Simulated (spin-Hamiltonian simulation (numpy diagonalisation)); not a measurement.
# Simulated EPR of Tl²⁺

The curve is the simulated first-derivative EPR signal of Tl²⁺ (an ion with a single 6s electron) in a powder at 9.8 GHz. The parameters are chosen ones, not those of a real sample.

Parameters: spin S = 1/2; g = 1.9972; A(²⁰⁵Tl) = 125300 MHz; line width 21 mT from peak to peak.

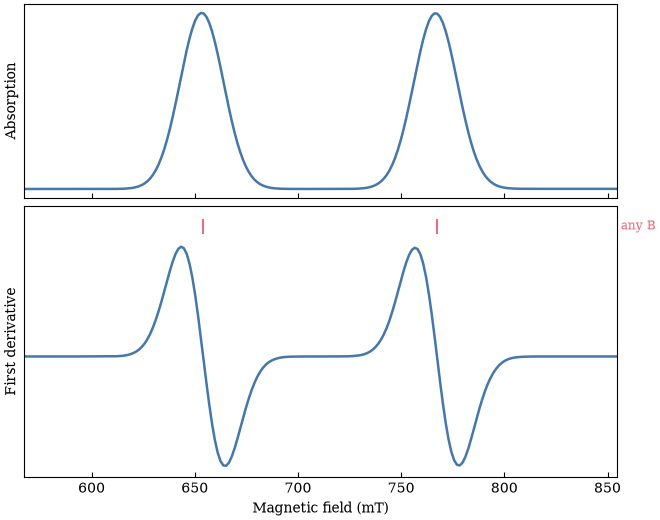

The marks above the curve show the computed positions, which hardly depend on the direction of the field, the nucleus included. The hyperfine coupling to ²⁰⁵Tl, 125 GHz, is larger than the microwave quantum of 9.8 GHz, so its lines don't lie evenly about the field of 350.6 mT that g alone would give. Within the plot the strongest are computed at 654.2 and 767.1 mT. Natural thallium also holds ²⁰³Tl, with the same spin and nearly the same coupling.
